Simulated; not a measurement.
CH8B2SSi

```xyz
13

C    -0.9069    1.9421   -0.4964
B    -1.3038    0.6379   -1.3130
B    -1.5591   -0.7812   -0.2728
S    -1.3341   -0.5219    1.5217
Si   -0.8512    1.5907    1.3567
H    -1.4218    0.5978   -2.5139
H    -0.5179   -0.3932   -1.0427
H     0.0722    2.3101   -0.8469
H    -1.6269    2.7488   -0.7138
H    -1.8533    2.3853    2.1294
H     0.4934    1.8370    1.9599
H    -2.4184    0.0733   -0.8717
H    -1.8620   -1.8789   -0.6622
```

Geometry: PBE0-D3(BJ)/def2-SVP.

The calculation used isolated molecule in a Gaussian basis; Kohn-Sham density functional theory, functional PBE0.

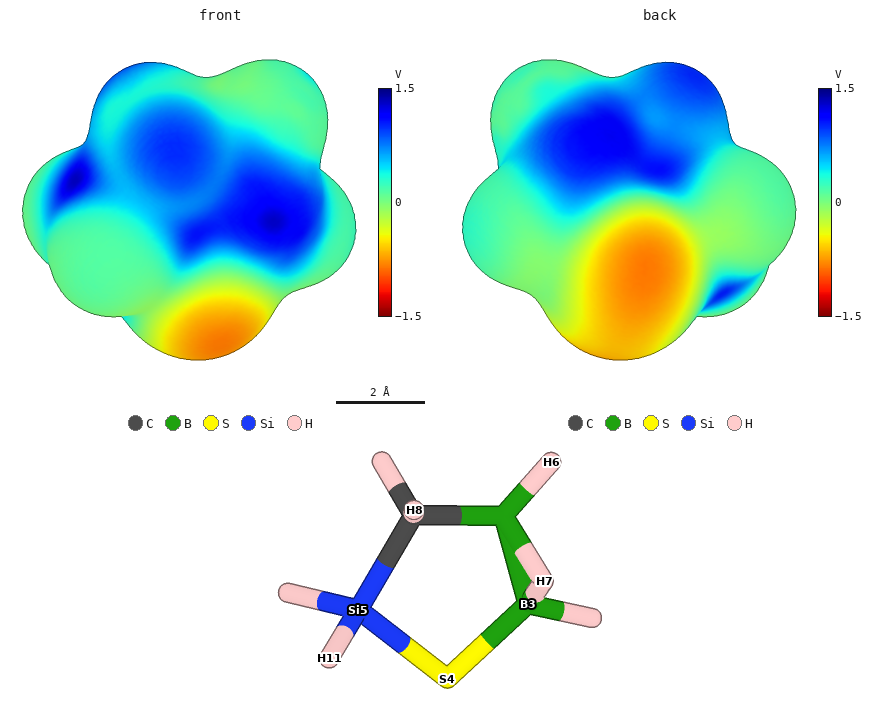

Figure 1. The electrostatic potential painted on the density surface at 0.002 e/bohr³, seen from the front and from behind; the colour scale runs from red (negative) to blue (positive). The bare structure is drawn below in the same view.

### Which sites attract a positive test charge, and which a negative one?

A positive charge is drawn to the negative regions and a negative charge to the positive ones. The most negative region (about −0.8 V) lies over S4, the most positive (about +1.3 V) over Si5 and H7.

### How polar is the molecule by this calculation?

Its dipole moment is 1.90 D.

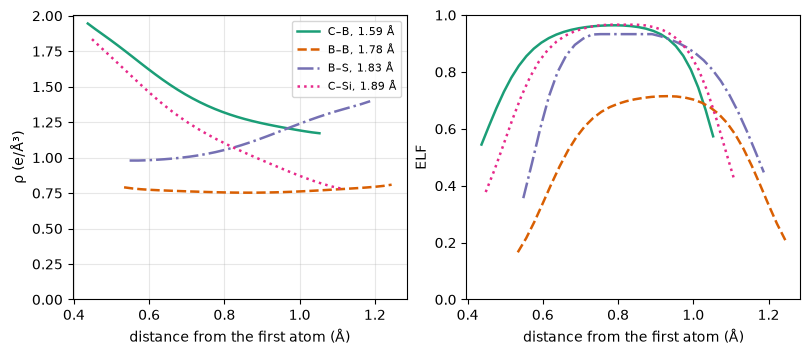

Figure 2. Total electron density and ELF along straight lines between neighbouring atoms. The curves leave out the atomic cores.

### Compare the contacts.

C–B (1.59 Å): ρ at the midpoint is about 1.3 e/Å³; the ELF peaks at about 0.95 between the atoms (a shared electron pair).
B–B (1.78 Å): the density is about 0.75 e/Å³ at the midpoint; the ELF peaks at about 0.70 between the atoms.
B–S (1.83 Å): ρ at the midpoint is about 1.2 e/Å³, with its minimum of 0.98 e/Å³ about 0.6 Å from B; the ELF peaks at about 0.95 between the atoms (a shared electron pair).
C–Si (1.89 Å): ρ is about 0.93 e/Å³ halfway; the ELF peaks at about 0.95 between the atoms; localised, covalent bonding.

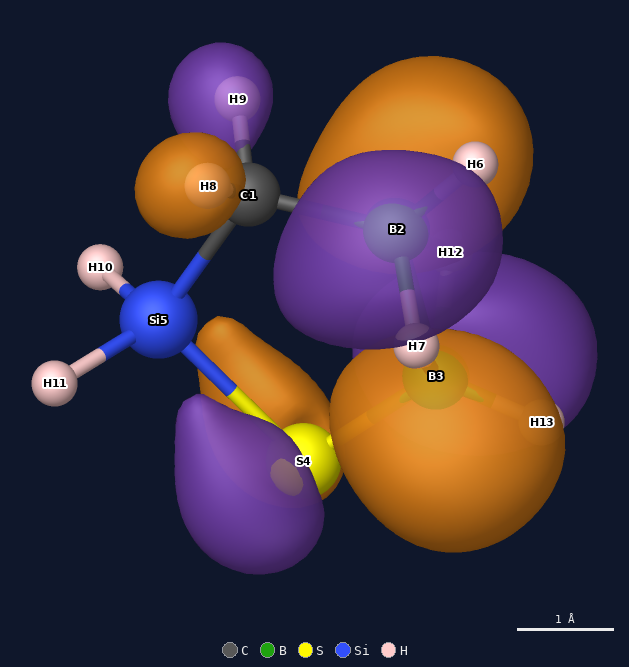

Figure 3. The LUMO at ±0.08 Å⁻³ᐟ² (orange and purple are the two phases), seen at a tilt.

### Where does this orbital lie, and at what energy?

It lies mainly on B3 (about 30 %), B2 (about 25 %), S4 (about 10 %), H12 (about 5 %) and H7 (about 5 %). Its energy is −0.78 eV.

Time and hardware: the run behind this (13 atoms in its input) took 11 s on 2 threads of Arm Neoverse N1. The command was `dft run input.yaml --threads 2 --pin off --max-ram 4350MiB --events-out events.jsonl --progress --plain --runs-dir runs`. The host was shared, and the program was a development build.
